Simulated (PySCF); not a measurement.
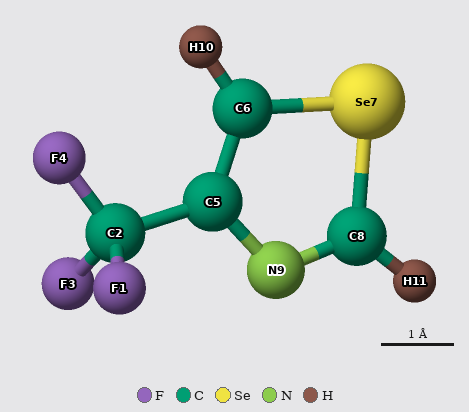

**Figure 1.** The input geometry (ball-and-stick view, seen at a tilt; atoms are numbered from 1 in the order of the input). Bond lengths as drawn: C–C 1.37 to 1.50 Å, C–F 1.34 Å, C–H 1.07 Å, C–N 1.28 to 1.35 Å and C–Se 1.84 to 1.88 Å.

Run report: C4H2F3NSe, spin–spin coupling calculation

C4H2F3NSe, computed with PBE0/6-31G indirect spin-spin coupling, non-relativistic, gas phase (PySCF 2.14.0).

The geometry comes from this level: GFN2-xTB. Figures and captions count atoms from 1; the log counts them from 0 in places.

The input:
```
{"job": {"kind": "j", "xc": "PBE0", "basis": "6-31G"}, "charge": 0, "multiplicity": 1}
F     -1.862468    -0.907042     1.315779
C     -1.561082    -0.417404     0.104381
F     -1.901833    -1.356893    -0.787283
F     -2.387286     0.622062    -0.102222
C     -0.122251    -0.013057    -0.004345
C      0.304764     1.265263    -0.229387
Se     2.145407     1.329236    -0.274181
C      2.014830    -0.520461     0.040946
N      0.823009    -0.969005     0.139423
H     -0.323839     2.126410    -0.362794
H      2.876174    -1.156438     0.133718
```

The first line tells a small driver script what to run in PySCF; the rest is the geometry in Å.

Hardware: 1 CPU thread, shared host.

Command:
```bash
OMP_NUM_THREADS=1 python <driver script> task.json out
```

The program's output:
```
coarse grid: 54016 points
cycle   1  E = -2907.9597762460  dE =  1.109e+00  |g| = 9.022e-01  |ddm| = 3.965e+00
cycle   2  E = -2907.7922408914  dE =  1.675e-01  |g| = 1.375e+00  |ddm| = 2.081e+00
cycle   3  E = -2908.1303616356  dE = -3.381e-01  |g| = 5.469e-02  |ddm| = 1.149e+00
cycle   4  E = -2908.1306359264  dE = -2.743e-04  |g| = 3.854e-02  |ddm| = 7.474e-02
cycle   5  E = -2908.1309543194  dE = -3.184e-04  |g| = 1.049e-02  |ddm| = 4.292e-02
cycle   6  E = -2908.1309762955  dE = -2.198e-05  |g| = 3.374e-03  |ddm| = 1.358e-02
cycle   7  E = -2908.1309793559  dE = -3.060e-06  |g| = 8.599e-04  |ddm| = 5.405e-03
final grid: 114456 points
cycle   8  E = -2908.1309569818  dE =  1.737e-07  |g| = 1.176e-03  |ddm| = 2.757e-03
cycle   9  E = -2908.1309563510  dE =  6.308e-07  |g| = 1.901e-03  |ddm| = 3.984e-03
cycle  10  E = -2908.1309573213  dE = -9.702e-07  |g| = 2.703e-04  |ddm| = 2.579e-03
cycle  11  E = -2908.1309573365  dE = -1.525e-08  |g| = 3.054e-05  |ddm| = 2.634e-04
cycle  12  E = -2908.1309573367  dE = -1.719e-10  |g| = 7.526e-06  |ddm| = 4.099e-05
```

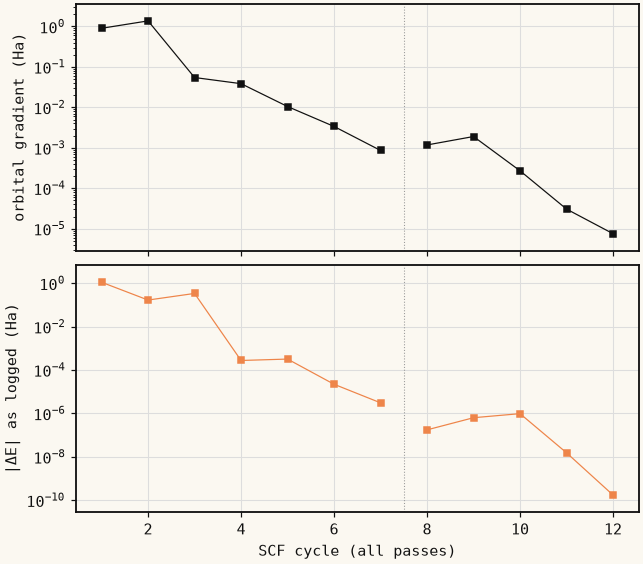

**Figure 2.** Convergence of the self-consistent field: orbital gradient and size of the energy change against the SCF cycle. The dotted line marks the change from a coarse to the final integration grid. The first 7 cycles use a coarse grid, the final grid takes over at cycle 8, and the field converges after 12 cycles in all.

```
converged SCF energy = -2908.1309573367

Indirect spin-spin couplings (Hz)
  i      j    bonds     total        FC       PSO       DSO        SD
  0 F    1 C    1   -340.312  -318.555   -30.903     1.746     7.400
  0 F    2 F    2    131.808    93.214   -17.098     0.308    55.384
  0 F    3 F    2    138.324    84.649    -2.383     0.337    55.721
  0 F    4 C    2     29.876    29.331    -1.278     0.346     1.477
  0 F    5 C    3      6.067     6.513     1.293    -0.036    -1.704
  0 F    7 C    4     -0.422    -0.588    -0.015    -0.126     0.306
  0 F    8 N    3      0.997     0.360     0.522    -0.085     0.200
  0 F    9 H    4     -2.480    -2.140     0.998    -0.570    -0.769
  1 C    2 F    1   -341.096  -318.763   -31.358     1.747     7.279
  1 C    3 F    1   -325.514  -307.860   -27.735     1.751     8.330
  1 C    9 H    3      2.610     2.367    -0.039     0.283         -
  1 C   10 H    4     -0.420    -0.344     0.140    -0.215         -
  2 F    3 F    2    137.240    83.776    -2.341     0.334    55.472
  2 F    4 C    2     30.353    29.716    -1.246     0.340     1.543
  2 F    5 C    3      5.843     6.147     1.418    -0.060    -1.663
  2 F    7 C    4     -0.431    -0.593    -0.007    -0.127     0.297
  2 F    8 N    3      0.996     0.337     0.575    -0.092     0.176
  2 F    9 H    4     -2.288    -1.911     1.004    -0.668    -0.713
  3 F    4 C    2     46.224    47.722    -2.104     0.347     0.258
  3 F    5 C    3     -1.818    -1.306    -1.308     0.378     0.418
  3 F    7 C    4      3.255     2.911     0.389    -0.246     0.201
  3 F    8 N    3     -4.192    -2.961    -0.751     0.091    -0.571
  3 F    9 H    4      2.943     2.420    -1.246     1.783    -0.014
  3 F   10 H    5      1.316     1.912     0.562    -1.227     0.070
  4 C    9 H    2     -2.835    -1.673    -1.197     0.035         -
  4 C   10 H    3     15.828    16.194     0.075    -0.442         -
  5 C    9 H    1    193.609   192.445    -0.384     1.549         -
  5 C   10 H    3     -2.147    -1.506    -0.065    -0.577         -
  7 C    9 H    3      3.375     3.986    -0.052    -0.558         -
  7 C   10 H    1    218.569   217.377    -0.274     1.466         -
  8 N    9 H    3     -1.338    -1.644     0.128     0.178         -
  8 N   10 H    2     -6.860    -7.766     0.824     0.082         -
  9 H   10 H    4      0.309     2.171     0.678    -2.540         -
```

Key numbers:

| quantity | value |
| --- | --- |
| outcome | converged |
| total energy | −2908.130957 hartree |
| HOMO | −7.98 eV |
| LUMO | −1.53 eV |
| dipole moment | 4.19 D |
| wall time | 18 s |
| peak memory | 0.76 GiB |

Notes:

Settings chosen away from the usual ones: PBE0/6-31G. Spin–orbit coupling is left out, which matters for the heavy atoms.

Hardware: one thread of Arm Neoverse V1. The machine was shared with other jobs.
